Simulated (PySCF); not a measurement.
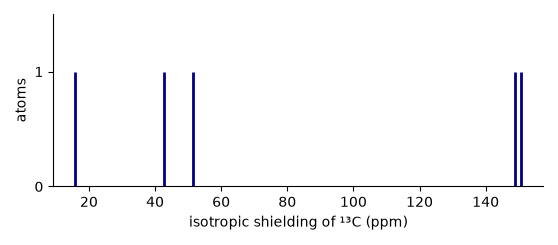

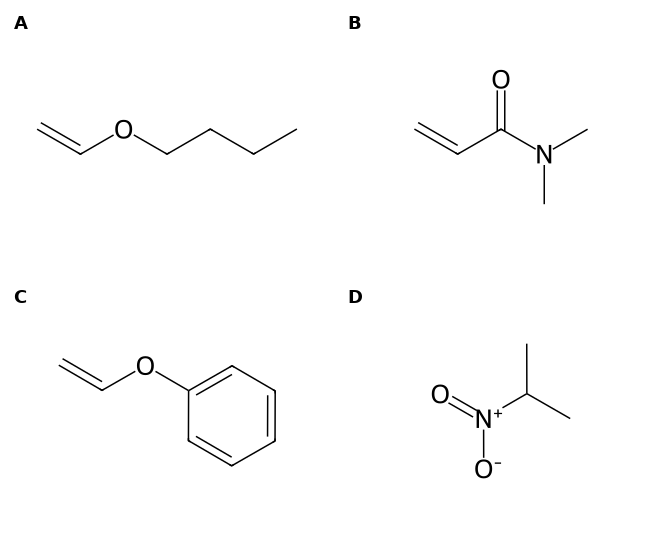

The sticks are computed shieldings of one of the molecules, for one fixed geometry (PBE0-D3(BJ)/def2-SVP) without averaging over rotations. Low shielding means a high chemical shift. Method: GIAO ωB97X-D/pcSseg-1 NMR shielding, non-relativistic, IEF-PCM chloroform (PySCF 2.14.0).

Question: Match the spectrum to a structure.

Answer: B, `C=CC(=O)N(C)C`. Its 5 C atoms give lines at 15.9, 42.6, 51.4, 148.9, 150.7 ppm.

Run times: 4 timed runs behind this (wB97X-D/pcSseg-1 NMR shielding) took 20 to 36 s of wall time each, on one thread of Arm Neoverse V1 or Intel Xeon Platinum 8259CL. Shared hosts.
